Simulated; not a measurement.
# Thickness series of a Ag/MgO/Au junction, part 4 of 6

How fast does the current through Ag/MgO/Au fall with each added layer? The lower electrode is Ag fcc(001), the upper one Au fcc(001); the barrier is MgO rock salt(001) (non-polar). In the first transport cell, after relaxation, the nearest pair of electrode and barrier is Ag–O at 2.54 Å, along the normal, at the lower face and Au–Mg at 3.16 Å, along the normal, at the upper one. All share a net of side 3.005 Å, which strains the lower electrode by +2.4 %, the upper one by +2.2 % and the barrier by +0.0 %, against typed lattice constants near PBE's. The first steps treat the bulk electrodes alone.

PBE DFT, plane waves, PAW files (the session's first sound run).

So far, transmission at the Fermi level (a spin, zone mean): step 5 (transmission over a wide range of energy) 5.8e-4.

## (6) Conductance on a fine mesh, atomic planes in the barrier 2, gap between the electrodes 7.89 Å

Level of this step: PBE DFT, plane waves, PAW files; ballistic transmission by layer matching between semi-infinite leads.

System of this step: Ag/MgO/Au. The cell holds 20 atoms: 8 Ag, 2 O, 2 Mg and 8 Au. Its edges and angles: a = 3.005 Å, b = 3.005 Å, c = 49.769 Å, α = 90.0°, β = 90.0°, γ = 90.0°. Regions: left electrode, 8 atoms (8 Ag); barrier, 4 atoms (2 O and 2 Mg); right electrode, 8 atoms (8 Au). Vacuum lies along c.

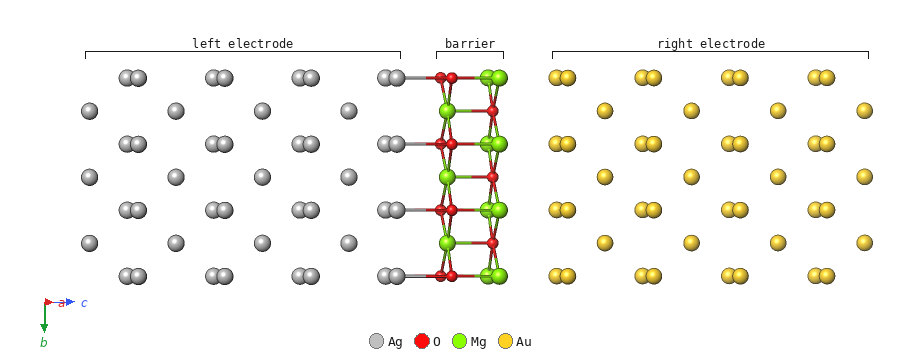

The cell of this step (silver light grey, oxygen red, magnesium green, gold yellow). 1×3×1 cells are drawn. Some periodic images of atoms are drawn too.

The conductance needs T(E) within ten thermal energies of the Fermi level, on steps under 1.5 kT, and a finer mesh (28×28), since the current can rest on few wavevectors.

The input, input.yaml:

```yaml
crystal:
  lattice:
    - [3.005, 0.0, 0.0]
    - [0.0, 3.005, 0.0]
    - [0.0, 0.0, 49.7691169031]
  atoms:
    - { symbol: Ag, position: [0.5, 0.5, 0.1406494717] }
    - { symbol: Ag, position: [0.0, 0.0, 0.18072248] }
    - { symbol: Ag, position: [0.5, 0.5, 0.2207954883] }
    - { symbol: Ag, position: [0.0, 0.0, 0.2608684965] }
    - { symbol: Ag, position: [0.5, 0.5, 0.3009415048] }
    - { symbol: Ag, position: [0.0, 0.0, 0.3410145131] }
    - { symbol: Ag, position: [0.5, 0.5, 0.3810875213] }
    - { symbol: Ag, position: [0.0, 0.0, 0.4204231367] }
    - { symbol: O, position: [0.0, 0.0, 0.47140662] }
    - { symbol: Mg, position: [0.5, 0.5, 0.4723984302] }
    - { symbol: O, position: [0.5, 0.5, 0.5144704776] }
    - { symbol: Mg, position: [0.0, 0.0, 0.5154819476] }
    - { symbol: Au, position: [0.0, 0.0, 0.57899571] }
    - { symbol: Au, position: [0.5, 0.5, 0.6185703574] }
    - { symbol: Au, position: [0.0, 0.0, 0.6587003858] }
    - { symbol: Au, position: [0.5, 0.5, 0.6988304143] }
    - { symbol: Au, position: [0.0, 0.0, 0.7389604428] }
    - { symbol: Au, position: [0.5, 0.5, 0.7790904713] }
    - { symbol: Au, position: [0.0, 0.0, 0.8192204998] }
    - { symbol: Au, position: [0.5, 0.5, 0.8593505283] }
kpoints:
  mp_grid: { grid: [10, 10, 1] }
scf:
  occupations: { method: fermi_dirac, width: 0.1 }
  max_iter: 150
hamiltonian:
  xc: pbe
output:
  transmission:
    kmesh: [28, 28]
    e_range: [-0.26, 0.27]
    de: 0.0375
    leads: [[3, 4], [16, 17]]
```

Started as:

```sh
> dft run input.yaml --threads 4 --pin off --max-ram 12288MiB --backend cpu --events-out ev --progress --plain --runs-dir out
```

Numbers of over 12 decimals in the logs are rounded to 6 here.

The log of the run:

```text
[...]
Crystal: 20 atoms, lattice volume = 449.416 Å³
Basis set: ecut = 420 eV, 8591 PW (Γ)
Bands: 202, of which v1, the nominal top of the filled ones, is band 168 counted from 1 (167 counted from 0)
Symmetry: 8 space group operations
[...]
k-points: 21 of 100
[...]
SCF iter   1: F=—  HF=-170904.827199 eV  |F-HF|=—  |Δ(HF+E_count)|=         —  Δρ=4.10e-3  dr2=1.02e1  ethr=1.77e-3  ⟨swp⟩=5.9  Hψ=15723  notcnv=0  defer=228
[...]
SCF iter   8: F=-170904.708174 eV  HF=-170904.708174 eV  |F-HF|=4.22e-8  |Δ(HF+E_count)|=   6.32e-8  Δρ=2.40e-6  dr2=7.14e-8  ethr=2.98e-11  ⟨swp⟩=12.6  Hψ=18020  notcnv=0
SCF 1 converged in 8 iterations: F = -170904.708174 eV  dr2 = 7.14e-8
[...]
transmission: 456 of 4560 steps passed
transmission: 912 of 4560 steps passed
[...]
transmission: 4560 of 4560 steps passed
SCF converged after 8 iterations
Free energy (F): -170904.708174 eV
[...]
Internal energy: -170904.519493 eV  (E = F + TS)
E sigma→0 (E₀):  -170904.613833 eV
Entropy (-TS):   -0.188681 eV (-9.434 meV/atom)
Fermi energy:    10.893650 eV
[...]
--- Band table (eV; the first three rows and the last of 21) ---
  k-point 0: bands = [... 164 lower, 8.9678, 8.9678, 8.9952, 9.1310, 9.1310, 9.2141, 9.2141, 9.6531, ... 30 higher]
  k-point 1: bands = [... 164 lower, 8.8665, 8.9171, 8.9242, 9.0886, 9.1329, 9.2030, 9.4779, 9.9931, ... 30 higher]
  k-point 2: bands = [... 164 lower, 9.0505, 9.0799, 9.1136, 9.1531, 9.1635, 9.3929, 10.2729, 10.6527, ... 30 higher]
  k-point 20: bands = [... 164 lower, 13.2524, 13.2524, 13.2943, 13.2943, 14.3416, 14.3416, 14.6404, 14.6404, ... 30 higher]
--- Transmission ---
  basis      : 81 plane waves across, 38 finite elements along
  points     : 120, standing for a mesh of 28 x 28
  filling    : by the input's occupations and mesh, since the crystals that have channels conduct as metals do. If one of these is a semiconductor, that mesh has misplaced its level
[...]
filled         : 29.9 meV under the level at which it is neutral
    channels       : 9.961735e-1 a spin
    conductance    : 8.4860e14 S/m² at 300 K; may be off by some 0.0 % by where its bands' edges are placed, 4.3 % from the k-mesh, 0.1 % from the distance to neutral
    slowest decay  : 0.1133 /Å at (0.4286, 0.4286)
[...]
filled         : 7.5 meV under the level at which it is neutral
    channels       : 1.011480e0 a spin
[...]
slowest decay  : 0.0347 /Å at (0.4643, 0.4286)
  junction   : crystal 0 to crystal 1, 13.28 to 35.08 Å
    transmission   : 1.666267e-2 a spin
    conductance    : 1.4290e13 S/m² at 300 K (1.4204e13 on every other point, 1.4291e13 on every other energy)
    error estimate : 0.0 % from the energy spacing and 0.0 % from band edges of the leads and from resonances (wavevectors taken as independent; lower de), 3.7 % from the k-mesh, 0.6 % from the steps of its leads' Hamiltonians or their offsets (lay more layers), 0.8 % from the distance to neutral
    resistance     : 6.8817e-2 Ω µm² beyond half of each lead's own
```

It took 2.1 min on 4 threads of AMD EPYC 7R43, shared host; peak memory 2.8 GiB; 7.9 min of CPU time.

This step gave:

| Item | Value |
| --- | --- |
| free energy | -170904.7082 eV |
| Fermi energy | 10.89 eV |
| transmission at the Fermi level (a spin, zone mean) | 0.01666 |
| channels of the lower lead | 0.9962 |
| channels of the upper lead | 1.011 |
| potential step in the lower lead | 5.5 meV |
| ballistic conductance of the lower lead | 8.49e14 S/m² |
| potential step in the upper lead | 13.1 meV |
| ballistic conductance of the upper lead | 8.68e14 S/m² |
| junction conductance | 1.43e13 S/m² |
| error estimates by source, in the log's order | 0, 0, 3.7, 0.6, 0.8 % |
| resistance-area product beyond the leads | 0.06882 Ω um² |

One spin. Table of transmission, zone mean by energy, zero at the Fermi level:

| energy (eV) | transmission, zone mean |
| --- | --- |
| -0.260 | 0.0159 |
| -0.223 | 0.0159 |
| -0.185 | 0.0160 |
| -0.147 | 0.0161 |
| -0.110 | 0.0162 |
| -0.072 | 0.0164 |
| -0.035 | 0.0165 |
| 0.003 | 0.0167 |
| 0.040 | 0.0168 |
| 0.077 | 0.0170 |
| 0.115 | 0.0171 |
| 0.152 | 0.0174 |
| 0.190 | 0.0176 |
| 0.228 | 0.0179 |
| 0.265 | 0.0182 |

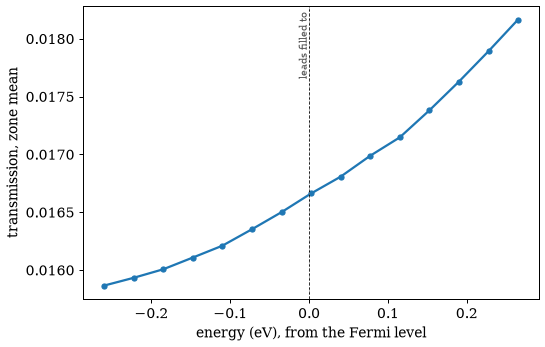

Transmission, zone mean, plotted against energy.

One spin. The open channels, zone mean by energy, zero at the Fermi level:

| energy (eV) | lower lead | upper lead |
| --- | --- | --- |
| -0.260 | 0.955 | 0.966 |
| -0.223 | 0.950 | 0.966 |
| -0.185 | 0.955 | 0.976 |
| -0.147 | 0.955 | 0.991 |
| -0.110 | 0.966 | 0.991 |
| -0.072 | 0.976 | 1.00 |
| -0.035 | 0.976 | 1.01 |
| 0.003 | 0.996 | 1.01 |
| 0.040 | 0.986 | 1.01 |
| 0.077 | 0.986 | 1.03 |
| 0.115 | 0.996 | 1.01 |
| 0.152 | 0.996 | 1.01 |
| 0.190 | 0.981 | 1.02 |
| 0.228 | 0.981 | 1.02 |
| 0.265 | 0.991 | 1.03 |

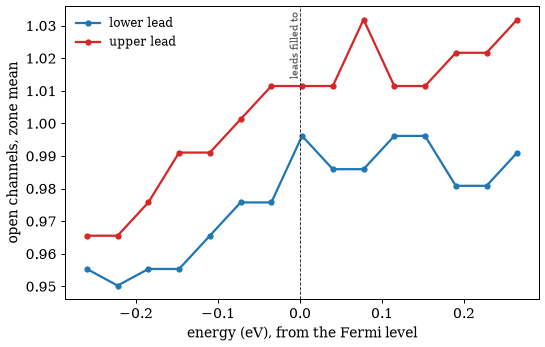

Open channels, zone mean against energy.

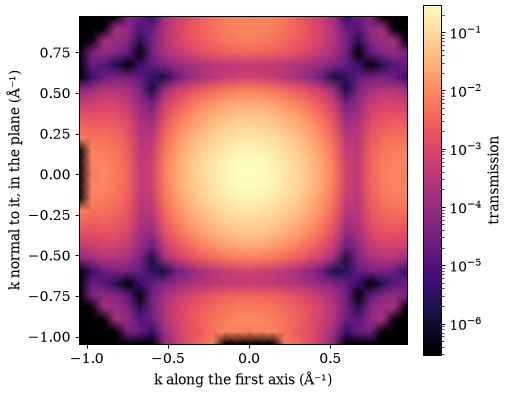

Transmission over k1 and k2. At 0.0025 eV from the Fermi level; zeros and values more than six decades under the largest are shown at that floor.

G = 1.4e13 S/m² (1/G = 0.0700 Ω µm²). The largest error estimate is 3.7 %, from the mesh across the current. In the worse lead the potential repeats within 13 meV, which the program lets pass. By hand, Landauer's formula with T at one energy: G = (e²/h) ΣT / A = 3.874e-5 S × 0.0333 / 9.030 Å² = 1.4e13 S/m², with T summed over both spins. The printed value averages T over the Fermi window and is 1.00 times this.

## (7) Conductance on a fine mesh, atomic planes in the barrier 3, gap between the electrodes 10.03 Å

System of this step: Ag/MgO/Au. The cell holds 22 atoms: 8 Ag, 3 O, 3 Mg and 8 Au. Cell: a = 3.005 Å, b = 3.005 Å, c = 51.904 Å, α = 90.0°, β = 90.0°, γ = 90.0°. Regions: left electrode, 8 atoms (8 Ag); barrier, 6 atoms (3 O and 3 Mg); right electrode, 8 atoms (8 Au). Vacuum lies along c.

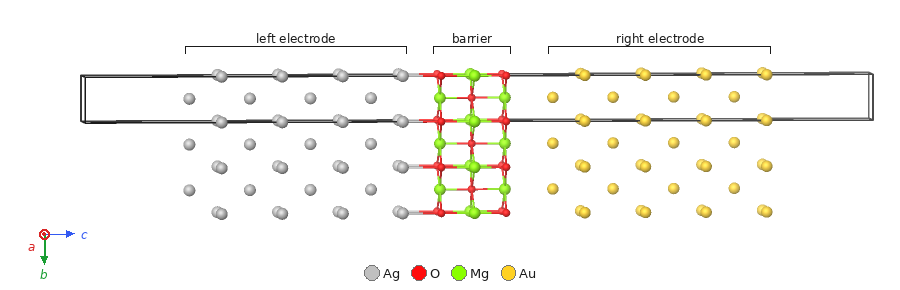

The cell of this step (silver light grey, oxygen red, magnesium green, gold yellow). 1×3×1 cells are drawn. Some periodic images of atoms are drawn too.

Barrier layers are added or taken out in the middle, and the relaxed faces stay.

The input, input.yaml:

```yaml
crystal:
  lattice:
    - [3.005, 0.0, 0.0]
    - [0.0, 3.005, 0.0]
    - [0.0, 0.0, 51.9041572155]
  atoms:
    - { symbol: Ag, position: [0.5, 0.5, 0.1348639565] }
    - { symbol: Ag, position: [0.0, 0.0, 0.1732885903] }
    - { symbol: Ag, position: [0.5, 0.5, 0.2117132241] }
    - { symbol: Ag, position: [0.0, 0.0, 0.2501378579] }
    - { symbol: Ag, position: [0.5, 0.5, 0.2885624916] }
    - { symbol: Ag, position: [0.0, 0.0, 0.3269871254] }
    - { symbol: Ag, position: [0.5, 0.5, 0.3654117592] }
    - { symbol: Ag, position: [0.0, 0.0, 0.4031293322] }
    - { symbol: O, position: [0.0, 0.0, 0.4520156465] }
    - { symbol: Mg, position: [0.5, 0.5, 0.4529666593] }
    - { symbol: O, position: [0.5, 0.5, 0.4931604011] }
    - { symbol: Mg, position: [0.0, 0.0, 0.4943094494] }
    - { symbol: O, position: [0.0, 0.0, 0.5344423865] }
    - { symbol: Mg, position: [0.5, 0.5, 0.5354122505] }
    - { symbol: Au, position: [0.5, 0.5, 0.5963134198] }
    - { symbol: Au, position: [0.0, 0.0, 0.6342601924] }
    - { symbol: Au, position: [0.5, 0.5, 0.6727395009] }
    - { symbol: Au, position: [0.0, 0.0, 0.7112188094] }
    - { symbol: Au, position: [0.5, 0.5, 0.7496981179] }
    - { symbol: Au, position: [0.0, 0.0, 0.7881774265] }
    - { symbol: Au, position: [0.5, 0.5, 0.826656735] }
    - { symbol: Au, position: [0.0, 0.0, 0.8651360435] }
kpoints:
  mp_grid: { grid: [10, 10, 1] }
scf:
  occupations: { method: fermi_dirac, width: 0.1 }
  max_iter: 150
hamiltonian:
  xc: pbe
output:
  transmission:
    kmesh: [28, 28]
    e_range: [-0.26, 0.27]
    de: 0.0375
    leads: [[3, 4], [18, 19]]
```

The log of the run:

```text
[...]
Crystal: 22 atoms, lattice volume = 468.696 Å³
Basis set: ecut = 420 eV, 8989 PW (Γ)
Bands: 212, of which v1, the nominal top of the filled ones, is band 176 counted from 1 (175 counted from 0)
Symmetry: 8 space group operations
[...]
k-points: 21 of 100
[...]
SCF iter   1: F=—  HF=-173399.006867 eV  |F-HF|=—  |Δ(HF+E_count)|=         —  Δρ=4.70e-3  dr2=2.06e1  ethr=1.77e-3  ⟨swp⟩=6.0  Hψ=16615  notcnv=0  defer=292
[...]
SCF iter   9: F=-173398.824629 eV  HF=-173398.824629 eV  |F-HF|=2.83e-8  |Δ(HF+E_count)|=   5.65e-8  Δρ=1.95e-6  dr2=4.10e-8  ethr=2.84e-11  ⟨swp⟩=12.8  Hψ=18436  notcnv=0
SCF 1 converged in 9 iterations: F = -173398.824629 eV  dr2 = 4.10e-8
[...]
transmission: 468 of 4680 steps passed
transmission: 936 of 4680 steps passed
[...]
transmission: 4680 of 4680 steps passed
SCF converged after 9 iterations
Free energy (F): -173398.824629 eV
[...]
Internal energy: -173398.635904 eV  (E = F + TS)
E sigma→0 (E₀):  -173398.730266 eV
Entropy (-TS):   -0.188725 eV (-8.578 meV/atom)
Fermi energy:    10.830071 eV
[...]
--- Band table (eV; the first three rows and the last of 21) ---
  k-point 0: bands = [... 172 lower, 8.9078, 8.9078, 8.9312, 9.1461, 9.1461, 9.2413, 9.2413, 9.6039, ... 32 higher]
  k-point 1: bands = [... 172 lower, 8.8486, 8.8613, 8.9779, 9.0316, 9.1380, 9.2330, 9.4639, 9.9203, ... 32 higher]
  k-point 2: bands = [... 172 lower, 8.9899, 9.0169, 9.0888, 9.1771, 9.2112, 9.3030, 10.2289, 10.5716, ... 32 higher]
  k-point 20: bands = [... 172 lower, 13.1874, 13.1874, 13.2322, 13.2322, 14.2747, 14.2747, 14.5792, 14.5792, ... 32 higher]
--- Transmission ---
  basis      : 81 plane waves across, 39 finite elements along
  points     : 120, standing for a mesh of 28 x 28
[...]
filled         : 30.7 meV under the level at which it is neutral
    channels       : 9.961735e-1 a spin
[...]
slowest decay  : 0.1135 /Å at (0.4286, 0.4286)
[...]
filled         : 6.7 meV under the level at which it is neutral
    channels       : 1.011480e0 a spin
[...]
slowest decay  : 0.0342 /Å at (0.4643, 0.4286)
  junction   : crystal 0 to crystal 1, 13.28 to 37.22 Å
    transmission   : 2.984117e-3 a spin
[...]
resistance     : 3.8920e-1 Ω µm² beyond half of each lead's own
```

Elapsed: 2.3 min, on 4 threads; peak memory 3.1 GiB.

Numbers from this step:

```
free energy                                         : -173398.8246 eV
Fermi energy                                        : 10.83 eV
transmission at the Fermi level (a spin, zone mean) : 0.002984
potential step in the lower lead                    : 5.1 meV
potential step in the upper lead                    : 13.4 meV
ballistic conductance of the upper lead             : 8.69e14 S/m²
junction conductance                                : 2.56e12 S/m²
error estimates by source, in the log's order       : 0, 0, 7.5, 0.6, 0.8 %
resistance-area product beyond the leads            : 0.3892 Ω um²
```

One spin. Table of transmission, zone mean by energy, zero at the Fermi level:

| energy (eV) | transmission, zone mean |
| --- | --- |
| -0.260 | 0.00290 |
| -0.223 | 0.00290 |
| -0.185 | 0.00290 |
| -0.147 | 0.00291 |
| -0.110 | 0.00292 |
| -0.072 | 0.00294 |
| -0.035 | 0.00296 |
| 0.003 | 0.00298 |
| 0.040 | 0.00301 |
| 0.077 | 0.00305 |
| 0.115 | 0.00308 |
| 0.152 | 0.00312 |
| 0.190 | 0.00317 |
| 0.228 | 0.00322 |
| 0.265 | 0.00328 |

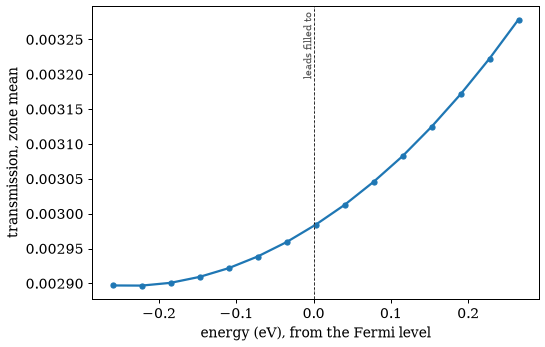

Transmission, zone mean against energy.

One spin. The open channels, zone mean by energy, zero at the Fermi level:

| energy (eV) | lower lead | upper lead |
| --- | --- | --- |
| -0.260 | 0.955 | 0.966 |
| -0.223 | 0.950 | 0.966 |
| -0.185 | 0.955 | 0.981 |
| -0.147 | 0.955 | 0.991 |
| -0.110 | 0.966 | 0.991 |
| -0.072 | 0.976 | 1.00 |
| -0.035 | 0.976 | 1.01 |
| 0.003 | 0.996 | 1.01 |
| 0.040 | 0.996 | 1.02 |
| 0.077 | 0.986 | 1.03 |
| 0.115 | 0.996 | 1.01 |
| 0.152 | 0.996 | 1.01 |
| 0.190 | 0.981 | 1.02 |
| 0.228 | 0.981 | 1.02 |
| 0.265 | 0.991 | 1.03 |

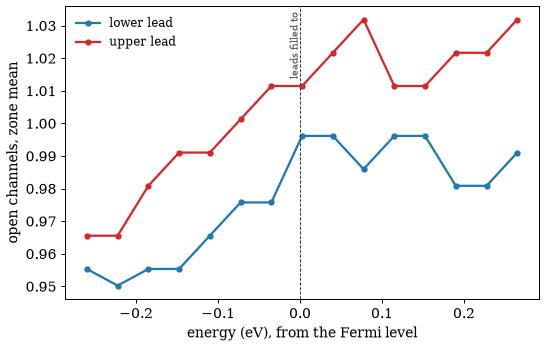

Open channels, zone mean against energy.

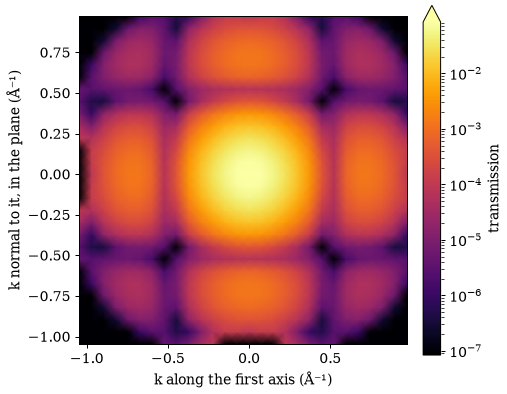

Transmission over k1 and k2. At 0.0025 eV from the Fermi level; zeros and values more than six decades under the largest are shown at that floor.

G = 2.6e12 S/m² (1/G = 0.390 Ω µm²), 0.18 times the step before of this kind. The largest error estimate is 7.5 %, from the mesh across the current. In the worse lead the potential repeats within 13 meV, which the program lets pass.

## (8) Conductance, 24 atoms

System of this step: Ag/MgO/Au. The cell holds 24 atoms: 8 Ag, 4 O, 4 Mg and 8 Au. Cell: a = 3.005 Å, b = 3.005 Å, c = 54.039 Å, α = 90.0°, β = 90.0°, γ = 90.0°. Regions: left electrode, 8 atoms (8 Ag); barrier, 8 atoms (4 O and 4 Mg); right electrode, 8 atoms (8 Au). Vacuum lies along c.

Barrier layers are added or taken out in the middle, and the relaxed faces stay.

The input, input.yaml:

```yaml
crystal:
  lattice:
    - [3.005, 0.0, 0.0]
    - [0.0, 3.005, 0.0]
    - [0.0, 0.0, 54.0391975278]
  atoms:
    - { symbol: Ag, position: [0.5, 0.5, 0.1295356023] }
    - { symbol: Ag, position: [0.0, 0.0, 0.1664421132] }
    - { symbol: Ag, position: [0.5, 0.5, 0.2033486241] }
    - { symbol: Ag, position: [0.0, 0.0, 0.240255135] }
    - { symbol: Ag, position: [0.5, 0.5, 0.277161646] }
    - { symbol: Ag, position: [0.0, 0.0, 0.3140681569] }
    - { symbol: Ag, position: [0.5, 0.5, 0.3509746678] }
    - { symbol: Ag, position: [0.0, 0.0, 0.3872020533] }
    - { symbol: O, position: [0.0, 0.0, 0.434156913] }
    - { symbol: Mg, position: [0.5, 0.5, 0.4350703521] }
    - { symbol: O, position: [0.5, 0.5, 0.47367671] }
    - { symbol: Mg, position: [0.0, 0.0, 0.4747790907] }
    - { symbol: O, position: [0.0, 0.0, 0.5131851798] }
    - { symbol: Mg, position: [0.5, 0.5, 0.5142888303] }
    - { symbol: O, position: [0.5, 0.5, 0.552836151] }
    - { symbol: Mg, position: [0.0, 0.0, 0.5537676965] }
    - { symbol: Au, position: [0.0, 0.0, 0.6122627151] }
    - { symbol: Au, position: [0.5, 0.5, 0.6487102447] }
    - { symbol: Au, position: [0.0, 0.0, 0.6856692702] }
    - { symbol: Au, position: [0.5, 0.5, 0.7226282957] }
    - { symbol: Au, position: [0.0, 0.0, 0.7595873212] }
    - { symbol: Au, position: [0.5, 0.5, 0.7965463467] }
    - { symbol: Au, position: [0.0, 0.0, 0.8335053722] }
    - { symbol: Au, position: [0.5, 0.5, 0.8704643977] }
kpoints:
  mp_grid: { grid: [10, 10, 1] }
scf:
  occupations: { method: fermi_dirac, width: 0.1 }
  max_iter: 150
hamiltonian:
  xc: pbe
output:
  transmission:
    kmesh: [28, 28]
    e_range: [-0.26, 0.27]
    de: 0.0375
    leads: [[3, 4], [20, 21]]
```

The log of the run:

```text
[...]
Crystal: 24 atoms, lattice volume = 487.975 Å³
Basis set: ecut = 420 eV, 9349 PW (Γ)
Bands: 221, of which v1, the nominal top of the filled ones, is band 184 counted from 1 (183 counted from 0)
Symmetry: 8 space group operations
[...]
k-points: 21 of 100
[...]
channels       : 9.961735e-1 a spin
[...]
slowest decay  : 0.1137 /Å at (0.4286, 0.4286)
[...]
filled         : 6.2 meV under the level at which it is neutral
    channels       : 1.011480e0 a spin
[...]
slowest decay  : 0.0340 /Å at (0.4643, 0.4286)
  junction   : crystal 0 to crystal 1, 13.28 to 39.35 Å
    transmission   : 5.793298e-4 a spin
[...]
resistance     : 2.0090e0 Ω µm² beyond half of each lead's own
[key lines of the parts left out:]
SCF converged after 10 iterations
Free energy (F): -175892.949960 eV
Fermi energy:    10.771995 eV
```

The job ended after 2.6 min (4 threads; peak memory 3.3 GiB).

One spin. Transmission, zone mean against energy, zero at the Fermi level:

| energy (eV) | transmission, zone mean |
| --- | --- |
| -0.260 | 5.7e-4 |
| -0.223 | 5.7e-4 |
| -0.185 | 5.7e-4 |
| -0.147 | 5.7e-4 |
| -0.110 | 5.7e-4 |
| -0.072 | 5.7e-4 |
| -0.035 | 5.8e-4 |
| 0.003 | 5.8e-4 |
| 0.040 | 5.8e-4 |
| 0.077 | 5.9e-4 |
| 0.115 | 6.0e-4 |
| 0.152 | 6.0e-4 |
| 0.190 | 6.1e-4 |
| 0.228 | 6.2e-4 |
| 0.265 | 6.4e-4 |

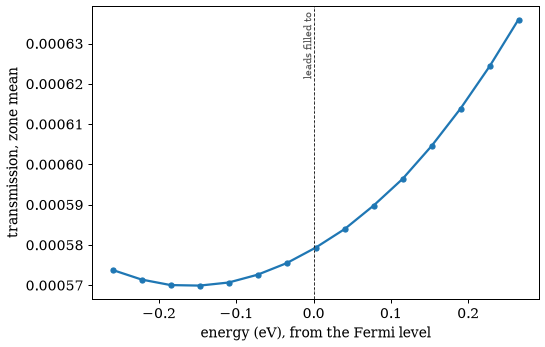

Transmission, zone mean, plotted against energy.

G = 5.0e11 S/m² (1/G = 2.01 Ω µm²), 0.19 times the step before of this kind. The largest error estimate is 12 %, from the mesh across the current. In the worse lead the potential repeats within 14 meV, which the program lets pass.

(Part 4 of 6 ends here.)

[Logs are printed without paths, hosts, clocks, repeated set-up lines and the standing remarks that a program may print on its own settings, such as how far it seeks lower states.]

[Hosts, paths, dates, database ids (printed as entryN), source tags and the programs' standing remarks are cut or masked in the printed files.]
